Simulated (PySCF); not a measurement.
# NMR shielding calculation, with input and output: C3H8FNOSi

- system: C3H8FNOSi
- method: GIAO PBE0/pcSseg-1 NMR shielding, non-relativistic, gas phase (PySCF 2.14.0)

The geometry comes from this level: GFN2-xTB, NEB image 0 of 0 to 8. It belongs to a series of runs on one base structure; here: NEB image 0 of 0 to 8. Figures and captions count atoms from 1; the log counts them from 0 in places.

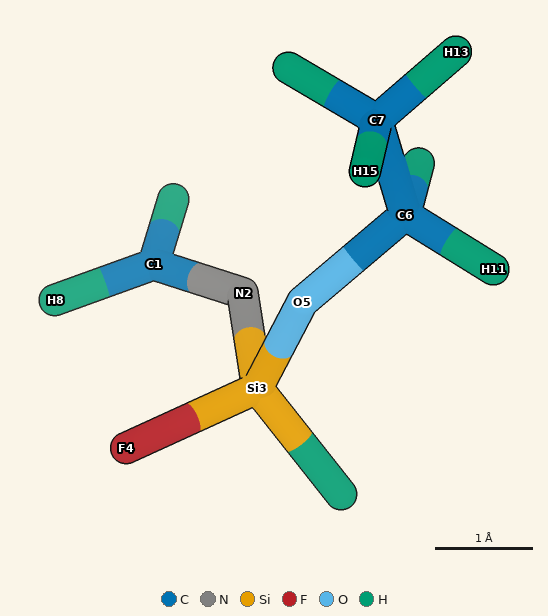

**Figure 1.** The input geometry (stick view, seen at a tilt; atoms are numbered from 1 in the order of the input).

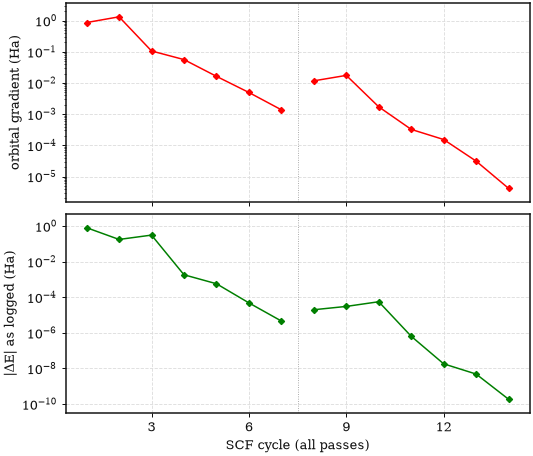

**Figure 2.** Convergence of the self-consistent field: orbital gradient and size of the energy change against the SCF cycle. The dotted line marks the change from a coarse to the final integration grid. The first 7 cycles use a coarse grid, the final grid takes over at cycle 8, and the field converges after 14 cycles in all.

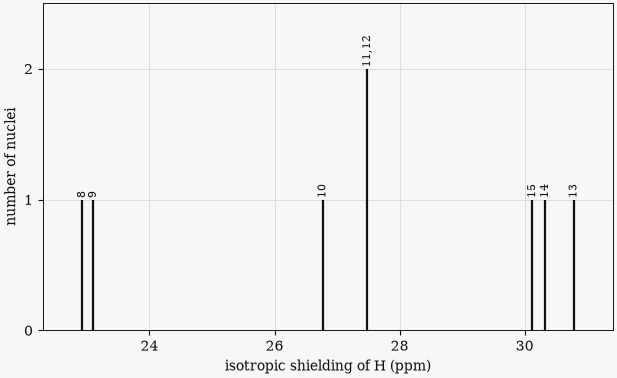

**Figure 3.** Isotropic shieldings of the hydrogen nuclei in this fixed geometry, labelled by atom number; shielding grows to the right, so chemical shift grows to the left. The least shielded is H8 (22.9 ppm), the most shielded H13 (30.8 ppm).

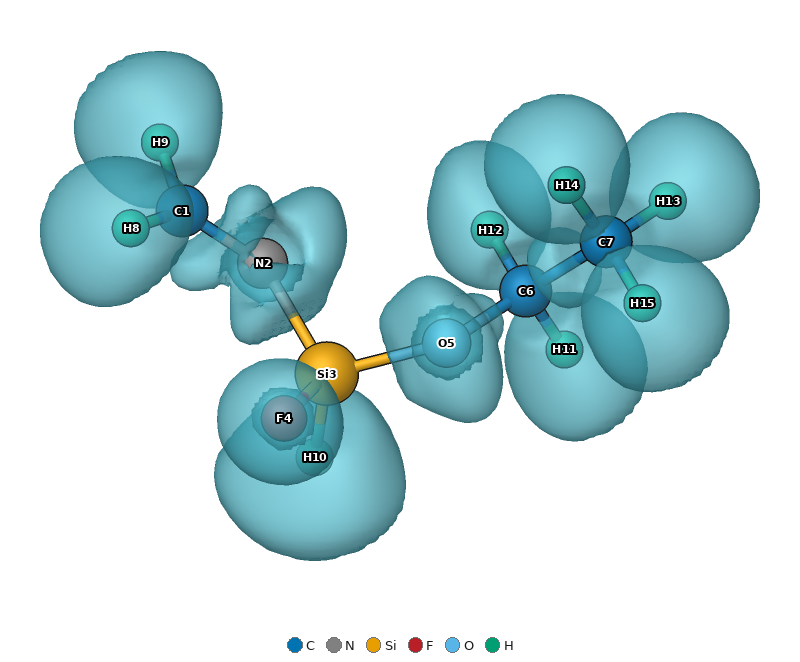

**Figure 4.** Isosurface of the ELF at 0.75 (cyan), seen face on. Only the valence region is drawn (cores and ρ < 0.01 e/Å³ removed). Along the contacts the grid gives the following. C–N (1.25 Å): the ELF peaks at about 0.90 between the atoms; a double or triple bond. C–O (1.40 Å): the ELF peaks at about 0.90 between the atoms (a shared but strongly polarised pair).

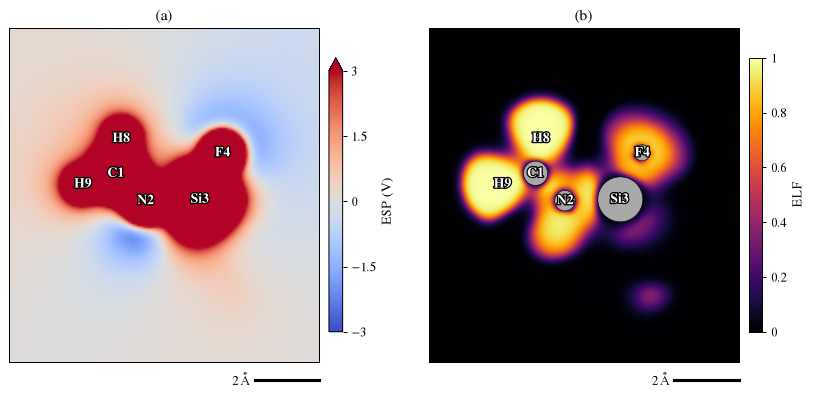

**Figure 5.** (a) molecular electrostatic potential; (b) electron localisation function on the plane of atoms H8, C1 and H9. Grey discs, where drawn, cover atomic cores. C–N (1.25 Å): the ELF peaks at about 0.90 between the atoms (a double or triple bond). Si–F (1.61 Å): the ELF peaks at about 0.85 between the atoms.

The input that produced these results follows, with the program's output.

**The input**
```
{"job": {"kind": "nmr", "xc": "PBE0", "basis": "pcSseg-1", "pop": false}, "charge": 0, "multiplicity": 1}
C      2.844200     0.840600     0.746500
N      1.824400     0.135100     0.882700
Si     1.073900    -1.129200    -0.015000
F      1.701500    -1.448600    -1.459900
O     -0.410200    -0.687300    -0.437400
C     -1.455900    -0.168900     0.340200
C     -2.416800     0.598200    -0.554900
H      3.543200     0.768700    -0.091300
H      3.076500     1.588300     1.502600
H      1.182100    -2.328600     0.789800
H     -1.971500    -1.003600     0.830600
H     -1.051100     0.488600     1.116600
H     -3.230300     1.007700     0.037400
H     -1.889600     1.409800    -1.049400
H     -2.824800    -0.062600    -1.314900
```

The first line tells a small driver script what to run in PySCF; the rest is the geometry in Å.

Launch command:
```bash
OMP_NUM_THREADS=1 python <driver script> task.json out
```

**The program's output**
```
coarse grid: 13080 points
cycle   1  E = -637.7931415458  dE =  8.071e-01  |g| = 8.661e-01  |ddm| = 3.395e+00
cycle   2  E = -637.6164200509  dE =  1.767e-01  |g| = 1.322e+00  |ddm| = 1.516e+00
cycle   3  E = -637.9263900780  dE = -3.100e-01  |g| = 1.062e-01  |ddm| = 1.003e+00
cycle   4  E = -637.9282184042  dE = -1.828e-03  |g| = 5.625e-02  |ddm| = 1.012e-01
cycle   5  E = -637.9287917090  dE = -5.733e-04  |g| = 1.633e-02  |ddm| = 4.045e-02
cycle   6  E = -637.9288397711  dE = -4.806e-05  |g| = 4.959e-03  |ddm| = 1.298e-02
cycle   7  E = -637.9288443721  dE = -4.601e-06  |g| = 1.381e-03  |ddm| = 3.530e-03
final grid: 122336 points
cycle   8  E = -637.9843367323  dE = -1.986e-05  |g| = 1.172e-02  |ddm| = 1.774e-02
cycle   9  E = -637.9843062622  dE =  3.047e-05  |g| = 1.752e-02  |ddm| = 1.734e-02
cycle  10  E = -637.9843621143  dE = -5.585e-05  |g| = 1.719e-03  |ddm| = 1.093e-02
cycle  11  E = -637.9843627546  dE = -6.402e-07  |g| = 3.253e-04  |ddm| = 1.240e-03
cycle  12  E = -637.9843627727  dE = -1.808e-08  |g| = 1.539e-04  |ddm| = 3.274e-04
cycle  13  E = -637.9843627775  dE = -4.818e-09  |g| = 3.125e-05  |ddm| = 1.211e-04
cycle  14  E = -637.9843627777  dE = -1.846e-10  |g| = 4.180e-06  |ddm| = 2.719e-05
converged SCF energy = -637.9843627777

GIAO shielding tensors (ppm)
atom      isotropic    diamagn.    paramagn.     s11        s22        s33       span
  0 C       12.236     251.057    -238.821    -77.206    -19.334    133.248    210.454
  1 N     -154.482     334.483    -488.965   -528.476   -182.673    247.705    776.181
  2 Si     405.874     881.785    -475.911    377.518    398.275    441.828     64.310
  3 F      333.577     470.943    -137.366    288.343    320.777    391.612    103.269
  4 O      281.142     399.257    -118.115    258.420    263.251    321.756     63.336
  5 C      125.147     244.068    -118.921     96.071    111.609    167.762     71.691
  6 C      166.520     247.269     -80.749    148.990    164.885    185.685     36.694
  7 H       22.922      28.770      -5.848     21.183     21.429     26.155      4.972
  8 H       23.098      28.670      -5.572     21.812     23.174     24.307      2.495
  9 H       26.767      29.799      -3.032     23.471     24.523     32.308      8.837
 10 H       27.459      29.693      -2.234     22.266     27.561     32.550     10.285
 11 H       27.503      32.087      -4.584     21.941     28.566     32.002     10.061
 12 H       30.782      28.083       2.700     26.993     27.706     37.648     10.655
 13 H       30.325      30.722      -0.397     26.588     29.030     35.357      8.769
 14 H       30.121      28.899       1.222     26.477     28.344     35.542      9.064
```

**Results in brief**

```json
{"quantity": "outcome", "value": "converged"}
{"quantity": "total energy", "value": "−637.984363 hartree"}
{"quantity": "HOMO", "value": "−7.36 eV"}
{"quantity": "LUMO", "value": "−1.14 eV"}
{"quantity": "dipole moment", "value": "2.19 D"}
{"quantity": "isotropic shielding, C", "value": "12.2 to 166.5 ppm"}
{"quantity": "isotropic shielding, N", "value": "−154.5 ppm"}
{"quantity": "isotropic shielding, Si", "value": "405.9 ppm"}
{"quantity": "isotropic shielding, F", "value": "333.6 ppm"}
{"quantity": "isotropic shielding, O", "value": "281.1 ppm"}
{"quantity": "hardware", "value": "1 CPU thread, shared host"}
{"quantity": "wall time", "value": "68 s"}
{"quantity": "peak memory", "value": "0.77 GiB"}
```

Hardware: one thread of Intel Xeon at 2.5 GHz. The machine was shared with other jobs.
